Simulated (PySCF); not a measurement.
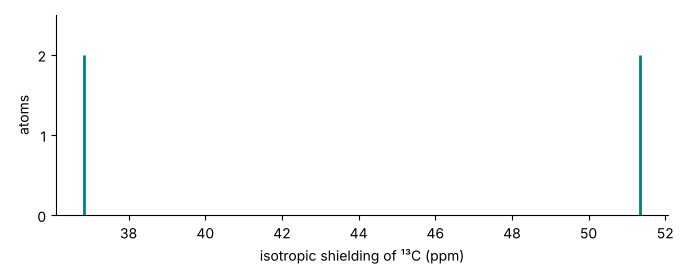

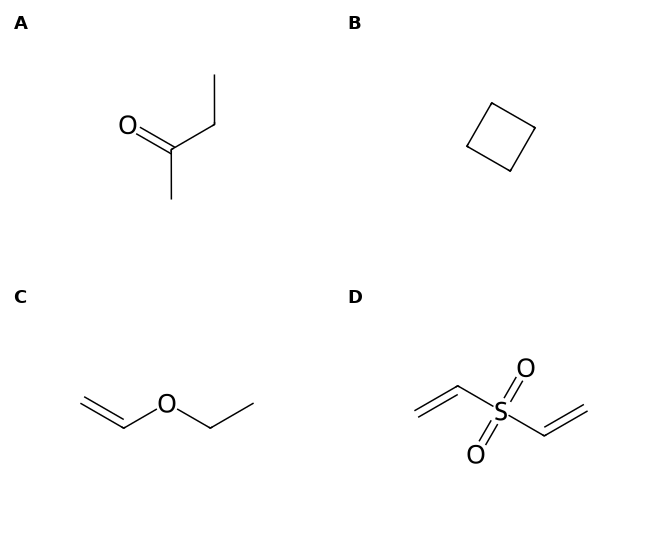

The sticks are computed shieldings of one of the molecules, for one fixed geometry (GFN2-xTB) with near-equal lines merged to their mean. Low shielding means a high chemical shift. Method: GIAO PBE0/pcSseg-1 NMR shielding, non-relativistic, gas phase (PySCF 2.14.0).

**Which molecule gives this pattern?**

D, `C=CS(=O)(=O)C=C`. Its 4 C atoms give lines at 36.8 (2 atoms), 51.4 (2 atoms) ppm.

Time and hardware: 4 timed runs behind this (PBE0/pcSseg-1 NMR shielding; inputs of 12 to 13 atoms) took 6.9 to 20 s of wall time each, on one thread of Intel Xeon at 2.3 GHz (where recorded). Some hosts were shared with other jobs.
